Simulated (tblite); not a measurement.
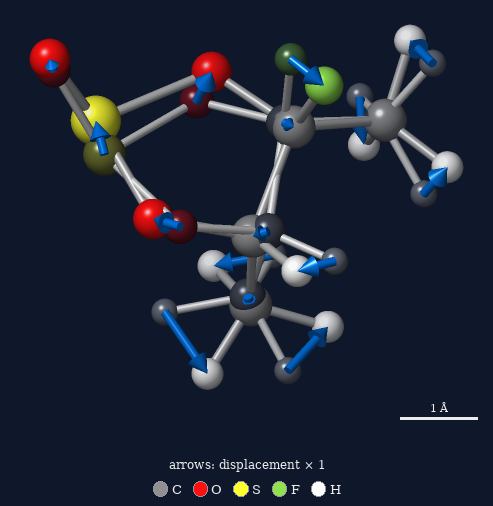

A relaxation of C₄H₇FO₃S. The starting structure is drawn faded, the final one solid; blue arrows show the displacements, at their true length. The two geometries are superimposed by the best rigid fit.

Style: ball-and-stick. Shown at a tilt.

Theory: GFN2-xTB geometry optimisation, gas phase in tblite 0.8.0. 

### Atoms of which element are displaced furthest, and by how much?

Hydrogen: up to 1.01 Å, against 0.60 Å for fluorine.

### What happened in the run?

The energy falls by 1.131 eV in 73 geometry steps. The largest move after the best rigid fit is that of an H atom, 1.01 Å. By element the largest moves are H 1.01 Å, F 0.60 Å, O 0.59 Å, S 0.46 Å, C 0.23 Å. Among the contacts that change: C–S 2.805 → 3.288 Å, O–S 1.524 → 1.421 Å, O–S 1.704 → 1.663 Å, C–O 1.400 → 1.369 Å. Among the angles between lasting bonds that change: S–O–C 100.3° → 113.5°, C–O–S 100.5° → 112.6°, O–S–O 99.5° → 91.1°. Groups turn about C–C by about 65°, C–C by about 55°, C–C by about 25°. Cost: 0.53 s on 1 thread of Arm Neoverse V1, on a shared host.
